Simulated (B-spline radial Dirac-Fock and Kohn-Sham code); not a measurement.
The ion Th⁺, configuration [Rn] 5f1 6d1 7s1, which is not the ground configuration. Level of theory: Dirac–Fock ΔSCF energies in intermediate coupling of the two holes, Coulomb rates, valence shells as spectators; calculated with a B-spline radial code.

A figure with this caption is to be made: «The Auger multiplet of an M4 hole with both final holes in N67, broadened by 0.30 eV full width. Kinetic energies count from the vacuum level; very weak lines are left out. Lines are named by their largest jj component, which in light atoms can differ from the customary names.» What will it show?

The strongest line is M4-N6N7 J=6 at 2.7607 keV (51 % of the multiplet), followed by M4-N6N6 J=4 at 2.7589 keV (20 %), M4-N6N7 J=5 at 2.7691 keV (11 %), M4-N6N7 J=4 at 2.7674 keV (7.4 %). The lines shown span 2.742 keV to 2.778 keV.

Here it is:

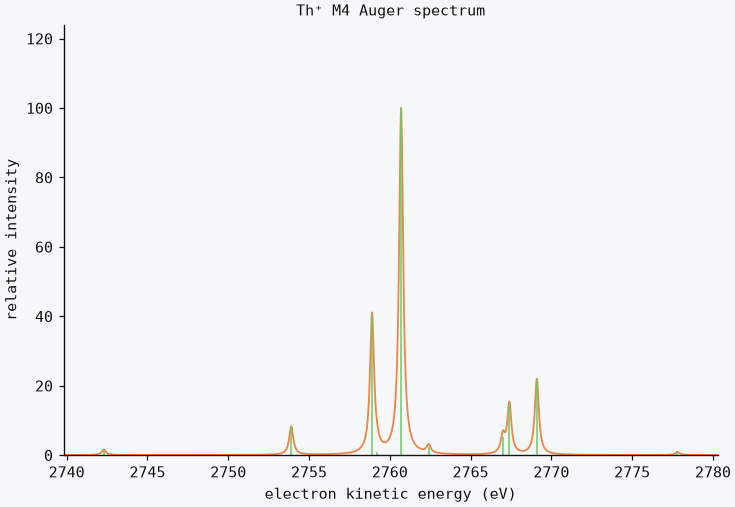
